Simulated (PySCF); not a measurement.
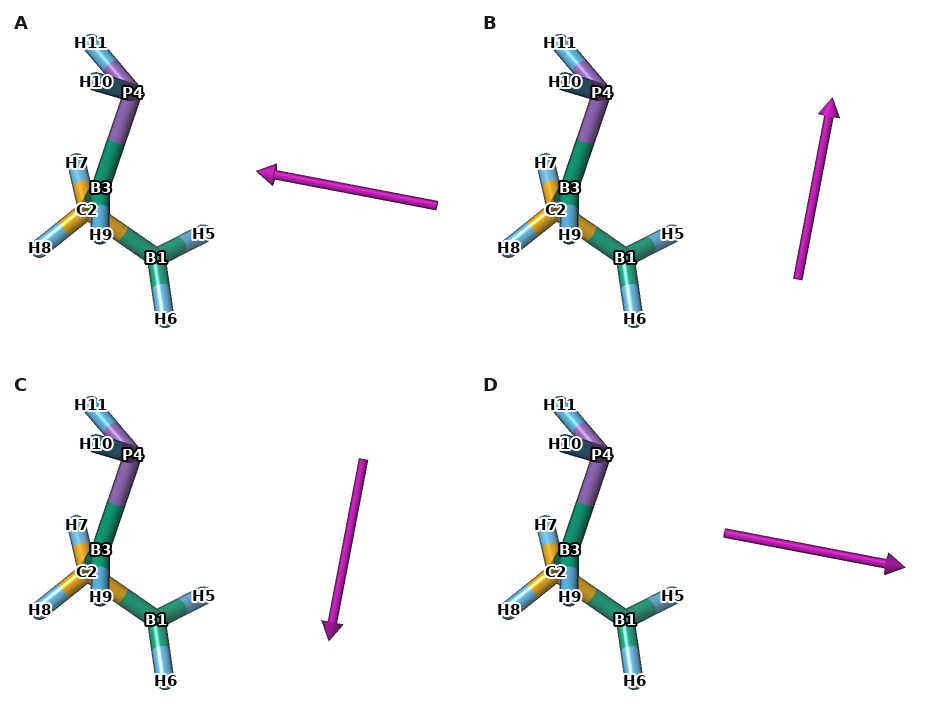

The same molecule four times, each with an arrow. The computed structure is the end point of a PBE0-D3(BJ)/def2-SVP optimisation. No frequency run is at hand to confirm it as a minimum. Properties computed with ωB97X-D/def2-SVPD, gas phase (PySCF 2.14.0).

Question: Which arrow points along the dipole moment, from the negative to the positive end?

Answer: A. The dipole moment is 1.42 D; it points from the side of H5 to the side of H8 (the outermost atoms at the two ends).

Timing: the TDDFT wB97X-D/def2-SVPD run behind this (11 atoms in its input) took 31 s (wall time) on one thread of Arm Neoverse V2, with a peak memory of 0.68 GiB. The host was shared with other jobs.
